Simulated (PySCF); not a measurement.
## What a change does: NMR shielding calculation on C2H2BCl3

System: C2H2BCl3.
Method of run 1: GIAO PBE0/6-31G* NMR shielding, non-relativistic, gas phase (PySCF 2.14.0).

The geometry comes from this level: PBE0-D3(BJ)/def2-SVP. Text and figures count atoms from 1; the logs count them from 0 in places.

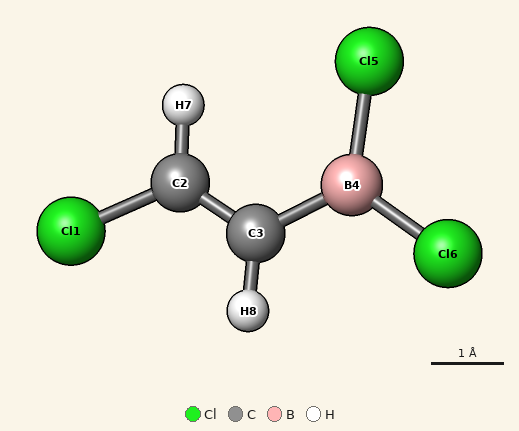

Fig. 1: The structure (ball-and-stick view, seen at a tilt; atoms are numbered from 1 in the order of the input).

Input, run 1:
```
{"job": {"kind": "nmr", "xc": "PBE0", "basis": "6-31G*", "pop": true}, "charge": 0, "multiplicity": 1}
Cl     2.727741     0.260884    -0.742686
C      1.079288     0.494596    -0.346482
C      0.238236    -0.493085    -0.001430
B     -1.232524    -0.207378     0.344206
Cl    -1.889924     1.423317     0.338617
Cl    -2.304540    -1.529343     0.761880
H      0.765906     1.541802    -0.398444
H      0.615743    -1.519779     0.030507
```

The first line tells a small driver script what to run in PySCF; the rest is the geometry in Å.

Launched with:
```bash
OMP_NUM_THREADS=1 python <driver script> task.json out
```

Hardware: 1 CPU thread, shared host.

Output (run 1):
```
coarse grid: 9376 points
cycle   1  E = -1482.3166407829  dE =  7.528e-01  |g| = 3.640e-01  |ddm| = 3.063e+00
cycle   2  E = -1482.2966128478  dE =  2.003e-02  |g| = 4.706e-01  |ddm| = 8.903e-01
cycle   3  E = -1482.3530096925  dE = -5.640e-02  |g| = 8.143e-02  |ddm| = 5.112e-01
cycle   4  E = -1482.3546462213  dE = -1.637e-03  |g| = 2.912e-02  |ddm| = 1.040e-01
cycle   5  E = -1482.3548639410  dE = -2.177e-04  |g| = 8.532e-03  |ddm| = 4.048e-02
cycle   6  E = -1482.3548840191  dE = -2.008e-05  |g| = 2.199e-03  |ddm| = 1.428e-02
cycle   7  E = -1482.3548853956  dE = -1.376e-06  |g| = 3.431e-04  |ddm| = 3.201e-03
final grid: 79608 points
cycle   8  E = -1482.2988725708  dE = -1.296e-05  |g| = 4.924e-03  |ddm| = 1.722e-02
cycle   9  E = -1482.2988693030  dE =  3.268e-06  |g| = 6.055e-03  |ddm| = 1.293e-02
cycle  10  E = -1482.2988795616  dE = -1.026e-05  |g| = 6.865e-04  |ddm| = 7.983e-03
cycle  11  E = -1482.2988796972  dE = -1.356e-07  |g| = 1.179e-04  |ddm| = 1.103e-03
cycle  12  E = -1482.2988796998  dE = -2.620e-09  |g| = 5.931e-05  |ddm| = 1.389e-04
cycle  13  E = -1482.2988797006  dE = -8.565e-10  |g| = 1.888e-05  |ddm| = 7.204e-05
converged SCF energy = -1482.2988797006

GIAO shielding tensors (ppm)
atom      isotropic    diamagn.    paramagn.     s11        s22        s33       span
  0 Cl     689.390    1145.156    -455.767    457.091    742.650    868.428    411.337
  1 C       41.566     258.819    -217.253    -56.416     44.453    136.662    193.077
  2 C       67.603     253.447    -185.844    -25.595     69.976    158.428    184.023
  3 B       61.052     197.857    -136.805     40.258     49.555     93.343     53.085
  4 Cl     767.208    1147.706    -380.498    502.741    838.656    960.228    457.487
  5 Cl     716.456    1146.526    -430.070    477.073    779.368    892.926    415.853
  6 H       24.710      30.283      -5.573     19.665     23.522     30.943     11.278
  7 H       25.792      29.522      -3.730     22.777     23.698     30.903      8.126
```

The input of run 2 differs as follows (lines with − go, lines with + come):
```diff
-"basis": "6-31G*"
+"basis": "def2-TZVP"
```

What does this change do to the results?

The total energy of run 2 is 86.1 kcal/mol lower, which measures the change of settings and not a stability. The HOMO goes from −8.08 to −8.14 eV. The LUMO goes from −2.30 to −2.40 eV. The dipole moment goes from 1.10 to 0.97 D. Of all shieldings, the largest change is that of Cl1, by −60.0 ppm. The SCF takes 14 iterations against 13. The basis functions go from 100 to 216.

Output (run 2):
```
coarse grid: 9376 points
cycle   1  E = -1482.4078335384  dE =  7.265e-01  |g| = 3.579e-01  |ddm| = 2.432e+00
cycle   2  E = -1482.3885983609  dE =  1.924e-02  |g| = 4.643e-01  |ddm| = 6.498e-01
cycle   3  E = -1482.4388465145  dE = -5.025e-02  |g| = 8.872e-02  |ddm| = 3.657e-01
cycle   4  E = -1482.4404946788  dE = -1.648e-03  |g| = 4.304e-02  |ddm| = 8.633e-02
cycle   5  E = -1482.4409314370  dE = -4.368e-04  |g| = 1.023e-02  |ddm| = 3.181e-02
cycle   6  E = -1482.4409577973  dE = -2.636e-05  |g| = 2.687e-03  |ddm| = 9.157e-03
cycle   7  E = -1482.4409593791  dE = -1.582e-06  |g| = 1.358e-03  |ddm| = 2.867e-03
final grid: 79608 points
cycle   8  E = -1482.4361510935  dE = -3.191e-05  |g| = 6.536e-03  |ddm| = 3.594e-02
cycle   9  E = -1482.4361439894  dE =  7.104e-06  |g| = 7.928e-03  |ddm| = 1.043e-02
cycle  10  E = -1482.4361605441  dE = -1.655e-05  |g| = 1.387e-03  |ddm| = 6.403e-03
cycle  11  E = -1482.4361609364  dE = -3.923e-07  |g| = 2.023e-04  |ddm| = 1.241e-03
cycle  12  E = -1482.4361609445  dE = -8.158e-09  |g| = 9.781e-05  |ddm| = 2.037e-04
cycle  13  E = -1482.4361609469  dE = -2.387e-09  |g| = 3.239e-05  |ddm| = 7.914e-05
cycle  14  E = -1482.4361609472  dE = -2.374e-10  |g| = 9.159e-06  |ddm| = 2.490e-05
converged SCF energy = -1482.4361609472

GIAO shielding tensors (ppm)
atom      isotropic    diamagn.    paramagn.     s11        s22        s33       span
  0 Cl     629.363    1144.294    -514.932    372.284    679.786    836.018    463.734
  1 C       20.652     251.617    -230.965    -89.506     25.802    125.661    215.167
  2 C       48.741     253.953    -205.212    -54.822     53.302    147.743    202.565
  3 B       50.234     192.780    -142.546     26.619     37.476     86.606     59.987
  4 Cl     722.225    1145.095    -422.871    435.648    809.646    921.380    485.731
  5 Cl     666.343    1143.815    -477.472    409.136    745.456    844.438    435.302
  6 H       23.529      29.744      -6.215     18.934     21.123     30.529     11.595
  7 H       24.820      30.189      -5.370     20.822     23.113     30.523      9.701
```

The two runs side by side:

```csv
quantity,run 1,run 2
outcome,converged,converged
total energy (hartree),−1482.298880,−1482.436161
HOMO (eV),−8.08,−8.14
LUMO (eV),−2.30,−2.40
dipole moment (D),1.10,0.97
shielding of Cl1 (ppm),689.4,629.4
shielding of C2 (ppm),41.6,20.7
shielding of C3 (ppm),67.6,48.7
shielding of B4 (ppm),61.1,50.2
shielding of Cl5 (ppm),767.2,722.2
shielding of Cl6 (ppm),716.5,666.3
shielding of H7 (ppm),24.7,23.5
SCF iterations,13,14
basis functions,100,216
wall time (shared host),9.5 s,27 s
```

Hardware for the timed runs behind this: one thread of Arm Neoverse V1. The machines were shared with other jobs.
